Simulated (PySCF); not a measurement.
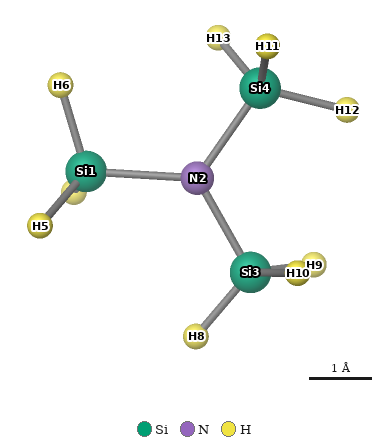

Figure 1. The structure as given in the input (ball-and-stick view, seen on its broad side; atoms are numbered from 1 in the order of the input). Bond lengths as drawn: H–Si 1.41 to 1.54 Å and N–Si 1.76 to 1.82 Å.

# Excited-state calculation of Si3NH9

System: Si3NH9.
Method: TDDFT PBE0/def2-SVPD, vertical, gas phase, core orbitals frozen in the response (PySCF 2.14.0).

The geometry comes from this level: GFN2-xTB, MD frame at 250 fs, 400 K. It belongs to a series of runs on one base structure; here: MD frame at 250 fs, 400 K.

Input
```
{"job": {"kind": "uv", "xc": "PBE0", "basis": "def2-SVPD", "nstates": 5, "ntriplets": 0}, "charge": 0, "multiplicity": 1}
Si    -0.178000     1.680100     0.768900
N     -0.504300    -0.063300     0.358300
Si    -2.023100    -0.587000    -0.369200
Si     0.763600    -1.319300     0.505900
H     -1.227200     2.251700     1.746700
H      1.152700     1.778100     1.404900
H     -0.115200     2.308200    -0.496700
H     -2.847100     0.525300    -0.639200
H     -1.724000    -1.292400    -1.605200
H     -2.444500    -1.661700     0.549000
H      1.048800    -1.916600     1.838200
H      0.381300    -2.499700    -0.324300
H      1.902600    -0.512500    -0.084100
```

The first line tells a small driver script what to run in PySCF; the rest is the geometry in Å.

Launch command:
```bash
OMP_NUM_THREADS=1 python <driver script> task.json out
```

What the program printed
```
coarse grid: 11520 points
cycle   1  E = -927.7578005665  dE = -1.490e-01  |g| = 4.343e-01  |ddm| = 3.799e+00
cycle   2  E = -927.6743231360  dE =  8.348e-02  |g| = 7.259e-01  |ddm| = 1.289e+00
cycle   3  E = -927.7993470360  dE = -1.250e-01  |g| = 5.423e-02  |ddm| = 8.168e-01
cycle   4  E = -927.8001534175  dE = -8.064e-04  |g| = 1.130e-02  |ddm| = 1.316e-01
cycle   5  E = -927.8001993758  dE = -4.596e-05  |g| = 1.435e-03  |ddm| = 2.400e-02
cycle   6  E = -927.8002000202  dE = -6.444e-07  |g| = 4.495e-04  |ddm| = 3.537e-03
final grid: 95120 points
cycle   7  E = -927.9100569865  dE = -6.618e-06  |g| = 4.226e-03  |ddm| = 4.532e-02
cycle   8  E = -927.9100479373  dE =  9.049e-06  |g| = 7.581e-03  |ddm| = 1.296e-02
cycle   9  E = -927.9100611399  dE = -1.320e-05  |g| = 1.261e-04  |ddm| = 7.903e-03
cycle  10  E = -927.9100611447  dE = -4.774e-09  |g| = 5.542e-05  |ddm| = 3.291e-04
cycle  11  E = -927.9100611456  dE = -9.832e-10  |g| = 8.690e-06  |ddm| = 1.078e-04
```

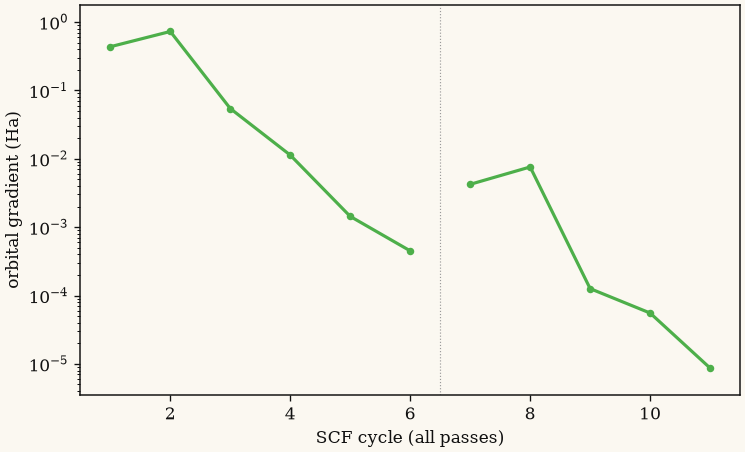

Figure 2. Convergence of the self-consistent field: orbital gradient against the SCF cycle. The dotted line marks the change from a coarse to the final integration grid. The first 6 cycles use a coarse grid, the final grid takes over at cycle 7, and the field converges after 11 cycles in all.

```
converged SCF energy = -927.9100611456

Static polarisability (au): isotropic 88.907, principal 77.038 93.000 96.684

Singlet excitations
state   eV       nm        f      main configurations
  1   5.2800    234.8   0.00222   H->L 0.99
  2   6.4705    191.6   0.03574   H->L+1 0.78, H->L+2 0.19
  3   6.5896    188.2   0.01600   H->L+2 0.74, H->L+1 0.17
  4   6.7346    184.1   0.00067   H->L+3 0.88
  5   6.8461    181.1   0.01657   H->L+4 0.95
```

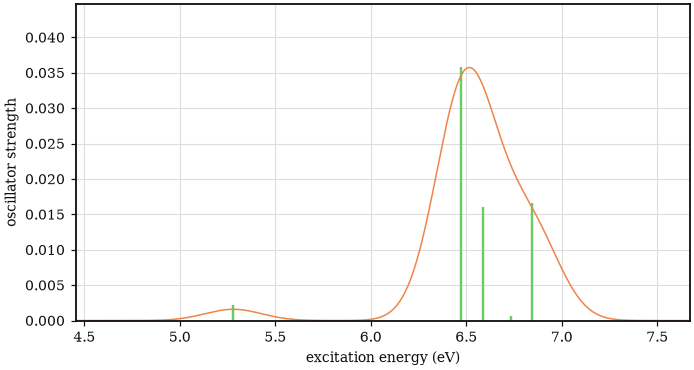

Figure 3. Computed excitations as sticks (degenerate states added up, dark ones marked on the axis), with a Gaussian envelope of 0.35 eV full width at half maximum, scaled to the tallest. Of the 5 states the lowest lies at 5.28 eV (f = 0.002); the strongest line is at 6.47 eV, or 192 nm (f = 0.036).

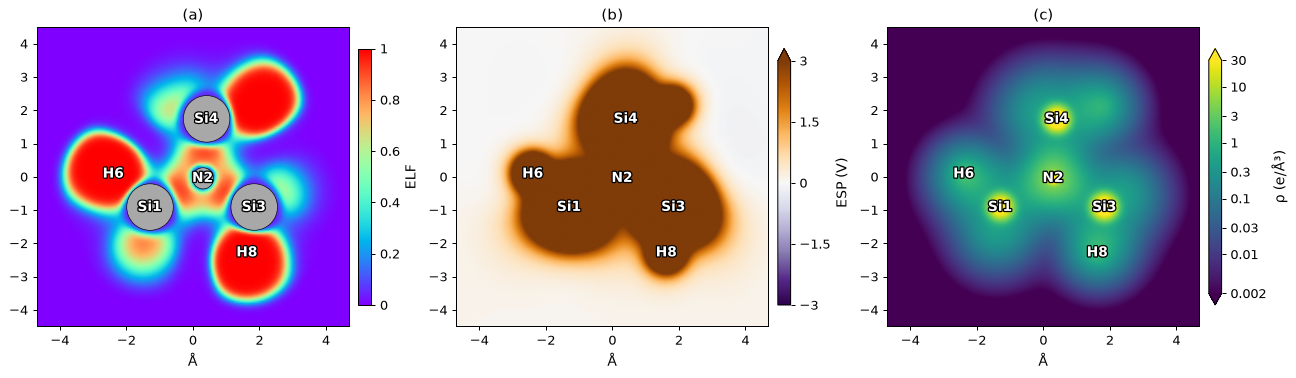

Figure 4. (a) electron localisation function; (b) electrostatic potential; (c) electron density on the plane of atoms Si3, N2 and Si4. Grey discs, where drawn, cover atomic cores. Si–H (1.41 Å): ρ at the midpoint is about 0.85 e/Å³; the ELF climbs to about 1 towards the hydrogen, as it does in any bond to H. The potential has no marked negative region in this plane.

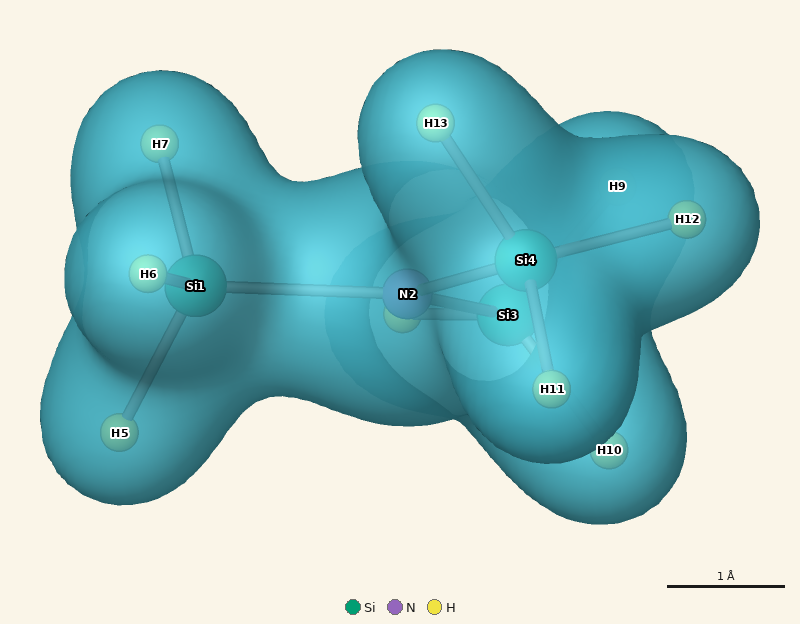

Figure 5. Isosurface of the total electron density at 0.2 e/Å³ (cyan), seen from the side. At this value the surface is in one piece. On the grid the lowest density along these lines, outside the cores, is 0.8 e/Å³ (Si–N, 1.76 Å), 0.85 e/Å³ (Si–H, 1.41 Å) and 0.71 e/Å³ (Si–N, 1.82 Å).

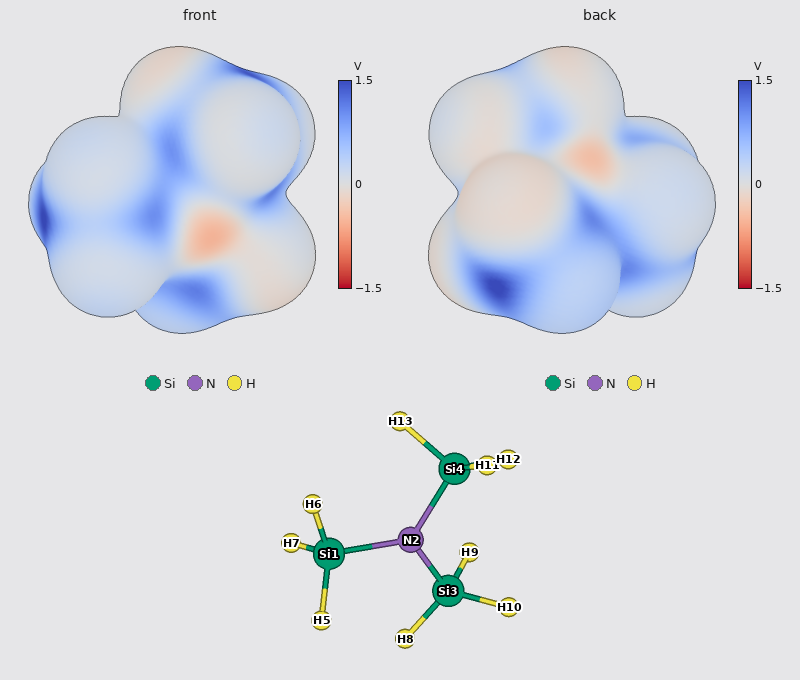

Figure 6. The electrostatic potential painted on the density surface at 0.002 e/bohr³, seen at a tilt and from behind; the colour scale runs from red (negative) to blue (positive). The bare structure is drawn below in the same view. Its dipole moment is 0.57 D.

Results in brief

| quantity | value |
| --- | --- |
| outcome | converged |
| total energy | −927.910061 hartree |
| HOMO | −7.11 eV |
| LUMO | −0.49 eV |
| dipole moment | 0.57 D |
| mean polarisability | 88.91 a.u. |
| lowest excitation | 5.28 eV |
| hardware | 1 CPU thread, shared host |
| wall time | 44 s |
| peak memory | 0.71 GiB |

Hardware: one thread of Intel Xeon at 2.5 GHz. The machine was shared with other jobs.
